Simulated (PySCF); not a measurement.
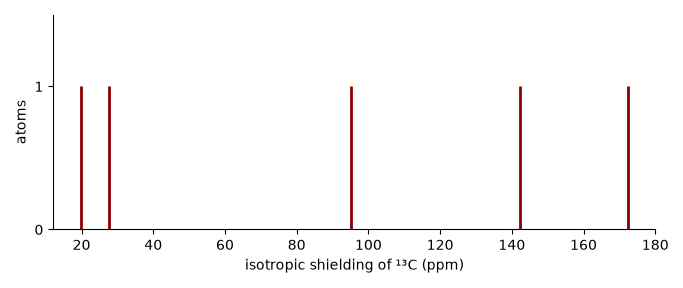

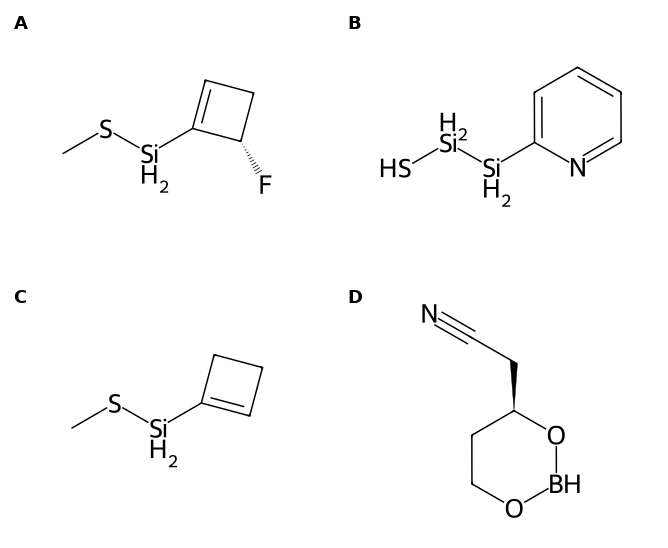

The sticks are computed shieldings of one of the molecules, for one fixed geometry (GFN2-xTB) with near-equal lines merged to their mean. Low shielding means a high chemical shift. Method: GIAO PBE0/pcSseg-1 NMR shielding, non-relativistic, gas phase (PySCF 2.14.0).

Match the spectrum to a structure.

Answer. A, `CS[SiH2]C1=CC[C@@H]1F`. Its 5 C atoms give lines at 19.7, 27.7, 95.2, 142.3, 172.4 ppm.

The geometry is semi-empirical. Around B, Si such bond lengths and angles can be off by a tenth of an ångström or more and by several degrees, and values that hang on the shape move with them.

Timing: 4 timed runs behind this (PBE0/pcSseg-1 NMR shielding; inputs of 17 to 18 atoms) needed 58 s to 1.7 min of wall time each, on one thread of Arm Neoverse N1. The hosts were shared with other jobs, which can slow a run.
